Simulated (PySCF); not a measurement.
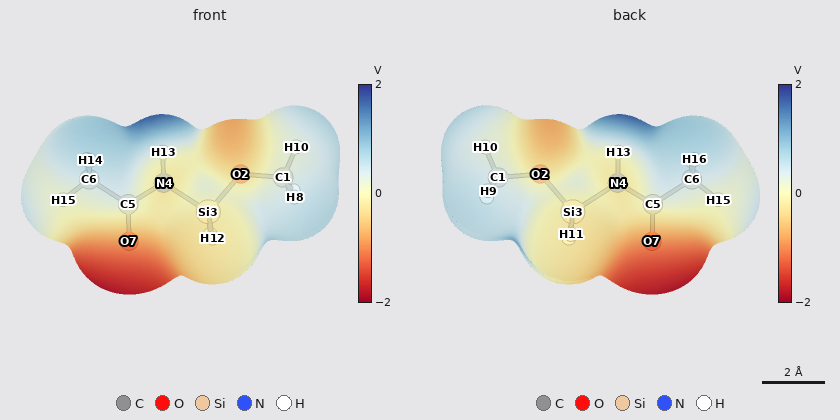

Figure. C₃H₉NO₂Si. The molecular electrostatic potential painted on the density surface at 0.001 e/bohr³, seen from the front and from behind; red is negative and blue positive.

Geometry: GFN2-xTB.

The calculation used PBE0/pcSseg-1, SCF density, gas phase, non-relativistic (PySCF).

The calculation's input:

```
{"job": {"kind": "nmr", "xc": "PBE0", "basis": "pcSseg-1"}, "charge": 0, "multiplicity": 1}
C     -3.071578    -1.042164     0.238126
O     -1.721867    -0.735467     0.389025
Si    -0.811842     0.107557    -0.660571
N      0.683948     0.049939     0.227658
C      1.729750     0.689969    -0.331678
C      3.026831     0.655799     0.441656
O      1.591473     1.248154    -1.400486
H     -3.663305    -0.135608     0.096505
H     -3.225779    -1.692274    -0.625659
H     -3.407233    -1.554533     1.140055
H     -0.678032    -0.577933    -1.942673
H     -1.283461     1.482206    -0.796901
H      0.800005    -0.418123     1.111927
H      2.879174     1.082315     1.431988
H      3.785642     1.223842    -0.088665
H      3.358676    -0.374734     0.553522
```

Run with:

```sh
OMP_NUM_THREADS=1 python probes_run.py task.json out
```

Describe the electrostatic potential map.

The most negative region (about −1.8 V, or −42 kcal/mol for a unit charge) lies over O7, the most positive (about +1.6 V, or +37 kcal/mol for a unit charge) over H13. O7 is a likely acceptor of a hydrogen bond.

What dipole moment does the calculation give?

Its dipole moment is 3.26 D.

Cost: the PBE0/pcSseg-1 NMR shielding run behind this (16 atoms in its input) took 54 s of wall time on one thread of Arm Neoverse N1, with a peak memory of 0.76 GiB. The host was shared with other jobs.
